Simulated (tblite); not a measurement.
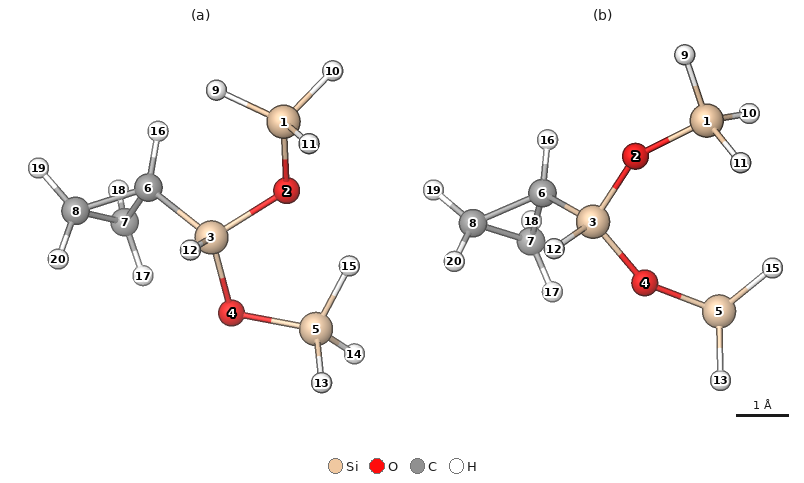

The structure of C$_{3}$H$_{12}$O$_{2}$Si$_{3}$ before (left) and after (right) a relaxation, at one scale.

A ball-and-stick model, seen at a tilt.

The calculation used tblite, GFN2-xTB geometry optimisation, gas phase. 

Q: Describe what moved and what it gained.

A: Over 169 geometry steps the energy falls by 166.8 kJ/mol. H9 moves most after the best rigid fit: 1.68 Å. By element the largest moves are H 1.68 Å, O 1.53 Å, Si 0.61 Å, C 0.41 Å. Near-neighbour distances that change, for instance: Si3–Si5 2.750 → 3.146 Å, O2–Si3 1.736 → 1.619 Å, O4–Si5 1.729 → 1.620 Å, Si3–O4 1.718 → 1.621 Å. Among the angles between lasting bonds that change: Si3–O4–Si5 105.9° → 152.2°, Si1–O2–Si3 112.9° → 150.7°, O2–Si1–H9 112.6° → 102.9°. Groups turn about O2–Si3 by about 160°, Si1–O2 by about 140°, Si3–O4 by about 50°. Cost: 3 s on 1 thread of Arm Neoverse N1 (shared host).
